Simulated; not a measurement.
FGeH$_{3}$O

Input file:

```
crystal:
  periodic: [false, false, false]
  atoms:
    - { symbol: Ge, position_ang: [0.0, 0.0, 0.0] }
    - { symbol: H, position_ang: [0.0, 0.0, 1.55] }
    - { symbol: H, position_ang: [1.4616, 0.0, -0.5162] }
    - { symbol: F, position_ang: [-0.7913, 1.3709, -0.5594] }
    - { symbol: O, position_ang: [-0.8337, -1.4443, -0.5894] }
    - { symbol: H, position_ang: [-1.2883, -1.91, 0.183] }
basis:
  gaussian: { orbitals: def2-SVP }
hamiltonian:
  xc: pbe
  dispersion: d4
relax:
  f_tol: 0.02
  max_steps: 40
output:
  orbitals: {}
```

Launched as:

```sh
dft run input.yaml --threads 1 --pin off --max-ram 2048MiB --backend cpu --events-out ev --progress --plain --runs-dir out
```

The fields are those of the run's last geometry, not of the input's.

These are results of RKS PBE-D4/def2-SVP, not measurements.

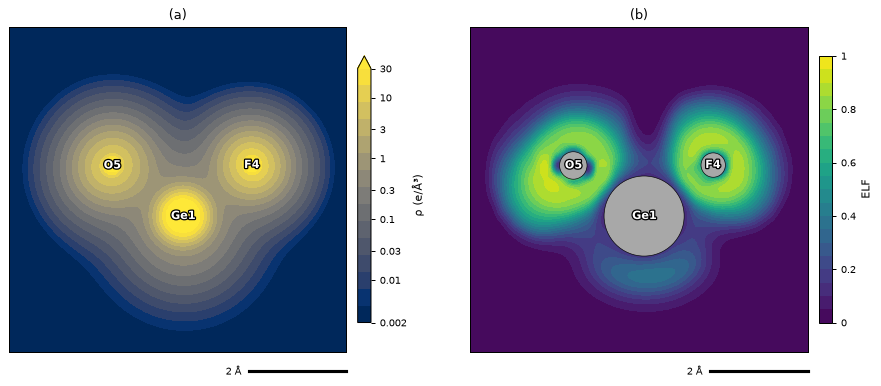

Figure 1. (a) total electron density; (b) ELF on the plane of atoms F4, Ge1 and O5. Grey discs cover the atomic cores in the ELF map.

Interpret the plot.

Answer.
- Atoms in the plane: Ge, F and O.
- Ge–F (1.76 Å): the density is about 0.87 e/Å³ at the midpoint; the ELF peaks at about 0.80 in the valence shell of F, 0.5 Å from its nucleus, and is about 0.25 at the midpoint.
- Ge–O (1.78 Å): ρ at the midpoint is about 0.95 e/Å³; the ELF peaks at about 0.85 in the valence shell of O, 0.6 Å from its nucleus, and is about 0.35 at the midpoint.
- The ELF also peaks beside O5 and F4, away from the bonds: lone-pair regions.

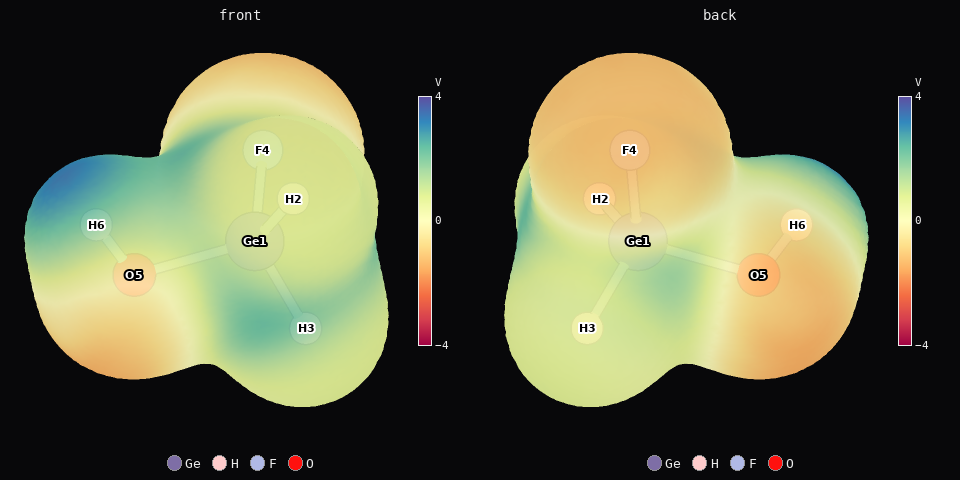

Figure 2. The electrostatic potential painted on the density surface at 0.004 e/bohr³, seen from the front and from behind; the colour scale runs from red (negative) to blue (positive).

Where is the surface potential most negative and most positive?

Answer. The most negative region (about −1.5 V) lies over O5, the most positive (about +3.3 V) over H6. O5 is a likely acceptor of a hydrogen bond.

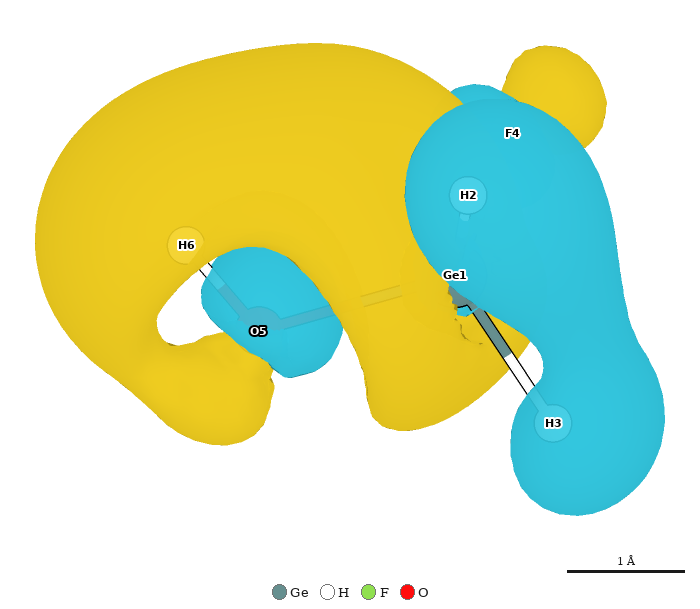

Figure 3. The LUMO at ±0.1 Å⁻³ᐟ² (yellow and cyan are the two phases), seen across its widest extent.

Where does this orbital lie, and at what energy?

Answer. It lies mainly on Ge1 (about 40 %), O5 (about 25 %), H6 (about 15 %), F4 (about 10 %) and H2 (about 10 %). Its energy is −0.39 eV.

The PBE-D4/def2-SVP relaxation behind this (6 atoms in its input) took 14 s of wall time on one thread of Arm Neoverse V2, with a peak memory of 0.13 GiB. The host was shared, so the time is rough. The program was a development build.
